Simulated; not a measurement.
```sh
dft run in.yaml --threads 2 --pin off --events-out ev --progress --plain --max-ram 4352MiB
```

```yaml
crystal:
  periodic: [false, false, false]
  atoms:
    - {symbol: Si, position_ang: [-1.070610, -1.955059, -0.406461]}
    - {symbol: C, position_ang: [-0.464247, -0.517366, 0.099782]}
    - {symbol: Ge, position_ang: [0.698881, 0.991650, 0.025423]}
    - {symbol: H, position_ang: [-2.166206, -2.765973, 0.178993]}
    - {symbol: H, position_ang: [0.499881, 1.794223, -1.271092]}
    - {symbol: H, position_ang: [0.328768, 1.879556, 1.226436]}
    - {symbol: H, position_ang: [2.173524, 0.572967, 0.146920]}
basis:
  gaussian: {orbitals: def2-TZVPP}
hamiltonian: {xc: pbe0, dispersion: d4}
output: {orbitals: {seedname: orbitals}}
```

Work out the structure from the coordinates.

It has 7 atoms: 1 carbon, 4 hydrogen, 1 germanium and 1 silicon (CH4GeSi). SMILES: `[SiH]#[C][GeH3]`. Among its groups: Si–H bond. Coordination: 1 Si bent; 1 C bent; 1 Ge tetrahedral.

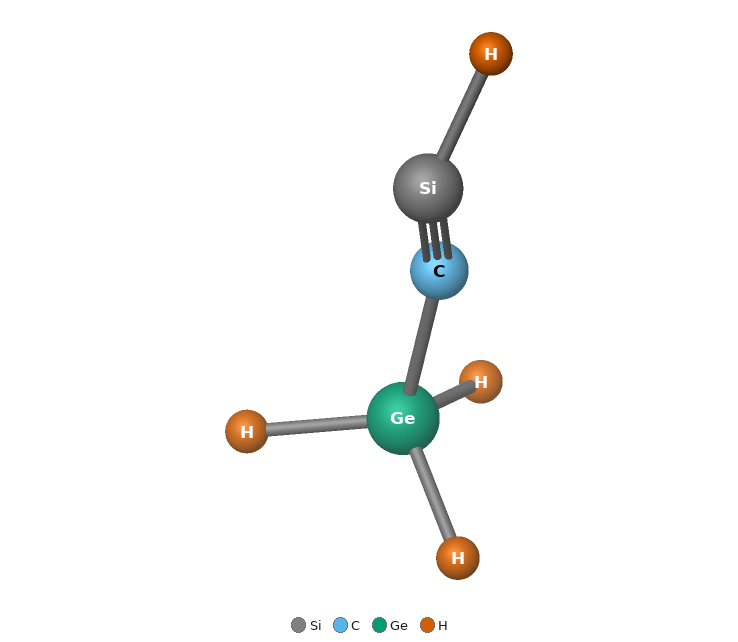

Cost: the PBE0-D4/def2-TZVPP run behind this (7 atoms in its input) took 2.5 s (wall time) on 2 threads of Arm Neoverse V2. The host was shared with other jobs. The program was a development build.
